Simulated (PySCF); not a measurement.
# C3H10As+ (SMILES CCC[AsH3+]): levels of theory compared

Wanted: a comparison of 5 runs (HF/STO-3G, SVWN5/STO-3G, PBE0/cc-pVDZ, B2PLYP/def2-SVP, PBE0/def2-SVP) of C3H10As+. The job is set up through a Python script.

Program for the calculation: PySCF 2.14.0.

## Step 1: The molecule

C3H10As+: 14 atoms, total charge +1, spin state singlet. As SMILES, `CCC[AsH3+]`. Geometry: a GFN2-xTB relaxation, a rough one for these elements and not checked as a minimum. This is one conformer, not always the lowest.

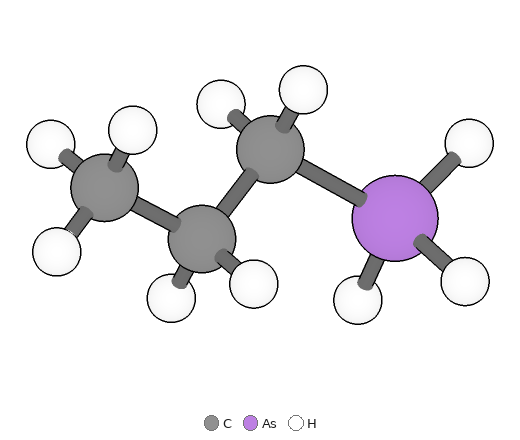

Viewed from a chosen angle; carbon grey, arsenic purple, hydrogen white.

## Step 2: Energy and forces at HF/STO-3G (run 1)

The input, calc.py:

```python
import pyscf.grad
from pyscf import gto

mol = gto.Mole()
mol.atom = '''
C     -0.641980     1.956230    -0.329920
C     -0.661890     0.486880     0.074780
C      0.705950    -0.160010    -0.180050
As     0.643990    -2.048600     0.355920
H     -0.413030     2.063370    -1.386700
H     -1.614470     2.403400    -0.145530
H      0.099600     2.505520     0.243710
H     -1.434910    -0.038190    -0.501380
H     -0.918830     0.406710     1.139120
H      1.496890     0.334730     0.398630
H      0.979200    -0.113750    -1.242330
H      0.273230    -2.197520     1.768780
H      1.884500    -2.814120     0.176010
H     -0.398270    -2.784650    -0.371050
'''
mol.spin = 0
mol.verbose = 4
mol.max_memory = 1860
mol.basis = 'sto-3g'
mol.charge = 1
mol.build()

mf = mol.RHF()
mf.conv_tol = 1e-10
mf.kernel()
if not mf.converged:
    mf = mf.newton().run(mf.mo_coeff, mf.mo_occ)

energy = mf.e_tot
print('Final energy', energy)
grad = mf.Gradients().kernel()
dip = mf.dip_moment()
pop, q = mf.mulliken_pop()
```

Command:

```sh
$ OMP_NUM_THREADS=1 python calc.py
```

The log of the run:

```text
PySCF version 2.14.0

[... 66 lines left out ...]
converged SCF energy = -2327.16401726359
Final energy -2327.1640172635925
[... 12 lines left out ...]
WARN: System has nonzero charge 1; the dipole moment is origin-dependent.
[... 2 lines left out ...]
Dipole moment(X, Y, Z, Debye):  2.73562, -7.71801,  1.24220
[... 58 lines left out ...]
charge of   13H =      0.03857
```

Run time: 9 s. Hardware: 1 thread of Intel Xeon at 2.50GHz (Skylake/Cascade Lake), shared host; peak memory 0.12 GiB.

## Step 3: Energy and gradient at SVWN5/STO-3G (run 2)

The input, run.py:

```python
from pyscf import gto, dft

mol = gto.M(
    atom='''
C     -0.641980     1.956230    -0.329920
C     -0.661890     0.486880     0.074780
C      0.705950    -0.160010    -0.180050
As     0.643990    -2.048600     0.355920
H     -0.413030     2.063370    -1.386700
H     -1.614470     2.403400    -0.145530
H      0.099600     2.505520     0.243710
H     -1.434910    -0.038190    -0.501380
H     -0.918830     0.406710     1.139120
H      1.496890     0.334730     0.398630
H      0.979200    -0.113750    -1.242330
H      0.273230    -2.197520     1.768780
H      1.884500    -2.814120     0.176010
H     -0.398270    -2.784650    -0.371050
''',
    verbose=4,
    max_memory=1860,
    charge=1,
    basis='sto-3g',
)

calc0 = dft.RKS(mol, xc='svwn')
calc0.grids.level = 5
calc0.conv_tol = 1e-10
calc0.kernel()
if not calc0.converged:
    calc0 = calc0.newton().run(calc0.mo_coeff, calc0.mo_occ)

energy = calc0.e_tot
print(f'total energy: {energy:.8f} hartree')
grad = calc0.nuc_grad_method().kernel()
dip = calc0.dip_moment()
pop, q = calc0.mulliken_pop()
```

Command:

```sh
$ OMP_NUM_THREADS=1 python run.py
```

The log of the run:

```text
PySCF version 2.14.0

[... 82 lines left out ...]
converged SCF energy = -2324.65378788725
total energy: -2324.65378789 hartree
[... 13 lines left out ...]
WARN: System has nonzero charge 1; the dipole moment is origin-dependent.
[... 2 lines left out ...]
Dipole moment(X, Y, Z, Debye):  2.61628, -7.71056,  1.27813
[... 58 lines left out ...]
charge of   13H =      0.10201
```

Run time: 21 s. Hardware: 1 thread of Intel Xeon at 2.50GHz (Skylake/Cascade Lake), shared host; peak memory 0.28 GiB.

Runs 3 to 4 aren't shown in full; the table further down has their settings and results.

## Step 4: Energy and forces at PBE0/def2-SVP (run 5)

The input, job.py:

```python
# CCC[AsH3+]
from pyscf import gto, dft

mol = gto.M(
    atom=[
    ('C', (-0.641980, 1.956230, -0.329920)),
    ('C', (-0.661890, 0.486880, 0.074780)),
    ('C', (0.705950, -0.160010, -0.180050)),
    ('As', (0.643990, -2.048600, 0.355920)),
    ('H', (-0.413030, 2.063370, -1.386700)),
    ('H', (-1.614470, 2.403400, -0.145530)),
    ('H', (0.099600, 2.505520, 0.243710)),
    ('H', (-1.434910, -0.038190, -0.501380)),
    ('H', (-0.918830, 0.406710, 1.139120)),
    ('H', (1.496890, 0.334730, 0.398630)),
    ('H', (0.979200, -0.113750, -1.242330)),
    ('H', (0.273230, -2.197520, 1.768780)),
    ('H', (1.884500, -2.814120, 0.176010)),
    ('H', (-0.398270, -2.784650, -0.371050)),
],
    verbose=4,
    basis='def2-svp',
    charge=1,
    max_memory=1860,
)

mf = dft.RKS(mol, xc='pbe0')
mf.grids.level = 5
mf.conv_tol = 1e-10
mf.kernel()
if not mf.converged:
    mf = mf.newton().run(mf.mo_coeff, mf.mo_occ)

energy = mf.e_tot
print('E(%s) = %.9f' % ('PBE0', energy))
grad = mf.nuc_grad_method().kernel()
dip = mf.dip_moment()
pop, q = mf.mulliken_pop()
```

Command:

```sh
$ OMP_NUM_THREADS=1 python job.py
```

The log of the run:

```text
PySCF version 2.14.0

[... 81 lines left out ...]
converged SCF energy = -2355.14338707899
[... 14 lines left out ...]
WARN: System has nonzero charge 1; the dipole moment is origin-dependent.
[... 2 lines left out ...]
Dipole moment(X, Y, Z, Debye):  2.35874, -6.60525,  1.05763
[... 139 lines left out ...]
charge of   13H =      0.11555
```

It took 2.1 min on 1 thread of Intel Xeon at 2.50GHz (Skylake/Cascade Lake), shared host; peak memory 1.3 GiB.

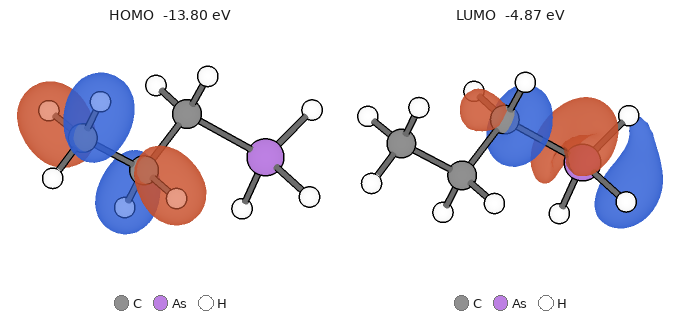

Frontier orbitals of this run, surfaces at ±0.2 Å^-3/2.

## Step 5: Overview of the runs

| run | level | integration grid | task | energy (Eh) | HOMO energy (eV) | LUMO energy (eV) | HOMO–LUMO gap (eV) | wall time |
| --- | --- | --- | --- | --- | --- | --- | --- | --- |
| 1 | HF/STO-3G | – | gradient | -2327.164017 | -16.46 | 3.88 | 20.34 | 9 s |
| 2 | SVWN5/STO-3G | 5 | gradient | -2324.653788 | -11.08 | -2.76 | 8.32 | 21 s |
| 3 | PBE0/cc-pVDZ | 5 | gradient | -2355.477896 | -13.77 | -4.86 | 8.91 | 2.1 min |
| 4 | B2PLYP/def2-SVP | 5 | energy | -2355.025850 | -15.19 | -3.47 | 11.72 | 66 s |
| 5 | PBE0/def2-SVP | 5 | gradient | -2355.143387 | -13.80 | -4.87 | 8.93 | 2.1 min |

## Step 6: Summary of results

```
                       quantity           value
            run 5: total energy  -2355.14339 Eh
             run 5: HOMO energy       -13.80 eV
             run 5: LUMO energy        -4.87 eV
           run 5: HOMO–LUMO gap         8.93 eV
run 5: largest force on an atom      1.131 eV/Å
```

**Reading.** The HOMO–LUMO gap runs from 8.32 eV (SVWN5/STO-3G) to 20.34 eV (HF/STO-3G). Exact exchange widens orbital gaps. Totals of different functionals can't be ranked against each other. In runs 1, 2 the basis is minimal, so the values are rough. All runs together took 5.9 min, the longest 2.1 min.
